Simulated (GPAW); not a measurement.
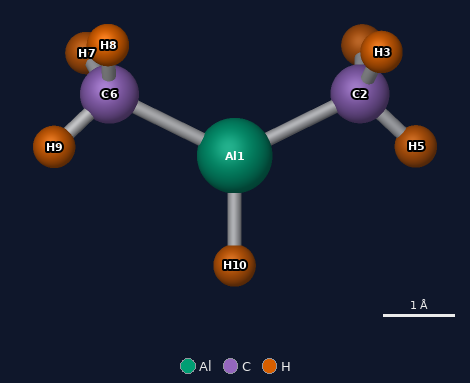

**Figure 1.** The structure as given in the input (ball-and-stick view, seen at a tilt; atoms are numbered from 1 in the order of the input). Sticks mark near contacts. Bond lengths as drawn: Al–C 1.99 Å, Al–H 1.55 Å and C–H 1.10 Å.

## C₂H₇Al: atomisation calculation

- system: C₂H₇Al, SMILES [H][Al]([CH3])[CH3]
- method: PBE/plane waves, RKS, scalar-relativistic datasets (GPAW 26.7.0)

The geometry comes from this level: GFN2-xTB.

### Log
```
PBE                                 35.572 eV
```

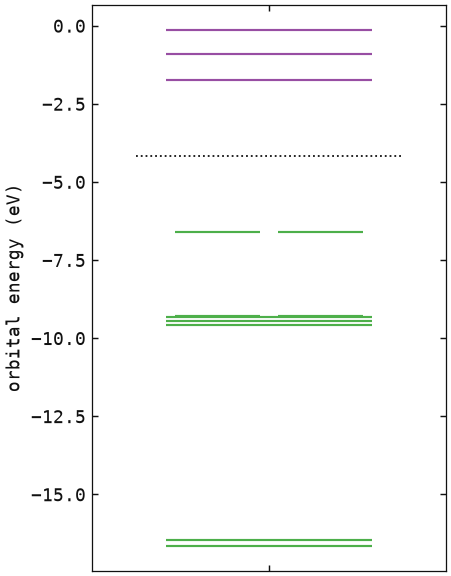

**Figure 2.** Orbital energies near the frontier; the dotted line parts filled from empty levels, and levels within 0.02 eV of each other stand side by side. Highest filled −6.60 eV, lowest empty −1.73 eV, 4.87 eV apart.

This output came from the following input.

### Input file (molecule_atomise.py)
```python
from ase import Atoms
from gpaw import GPAW, PW

atoms = Atoms('AlCHHHCHHHH',
    positions=[[ -0.328150,  -0.559670,  -0.003950],
               [  1.655670,  -0.712600,  -0.001960],
               [  2.116600,  -0.290830,   0.899490],
               [  2.130080,  -0.202200,  -0.848360],
               [  1.972350,  -1.761810,  -0.051500],
               [ -1.428840,   1.097750,   0.002520],
               [ -1.312950,   1.697900,  -0.907600],
               [ -1.192160,   1.769420,   0.836240],
               [ -2.496880,   0.860620,   0.084490],
               [ -1.115730,  -1.898580,  -0.009390]])
atoms.center(vacuum=4.5)

calc = GPAW(mode={'name': 'pw', 'ecut': 600},
            maxiter=100,
            xc='PBE',
            symmetry='off',
            txt='molecule.txt')
atoms.calc = calc

e = atoms.get_potential_energy()
e_mol = {'PBE': e}

e_atom = {}
for symbol in sorted(set(atoms.symbols)):
    atom = Atoms(symbol, cell=atoms.cell, pbc=atoms.pbc)
    atom.center()
    atom.calc = GPAW(mode=PW(600),
                     xc='PBE',
                     maxiter=150,
                     symmetry='off',
                     hund=True,
                     txt=f'{symbol}_atom.txt')
    e = atom.get_potential_energy()
    e_atom[symbol] = {'PBE': e}

atomisation = {xc: sum(e_atom[x][xc] for x in atoms.symbols) - e_mol[xc] for xc in e_mol}
for xc, de in atomisation.items():
    print(f'{xc:32} {de:9.3f} eV')
```

Command:
```bash
python3 molecule_atomise.py
```

### Key numbers

| quantity | value |
| --- | --- |
| outcome | converged |
| energy relative to the program's reference atoms | −46.4108 eV |
| atomisation energy | 35.572 eV |
| HOMO | −6.60 eV |
| LUMO | −1.73 eV |
| dipole moment | 0.77 D |
| hardware | 1 thread of AMD EPYC (Zen 3), 64 GiB of memory available, shared host |
| wall time | 77 s |
| peak memory | 2.3 GiB |
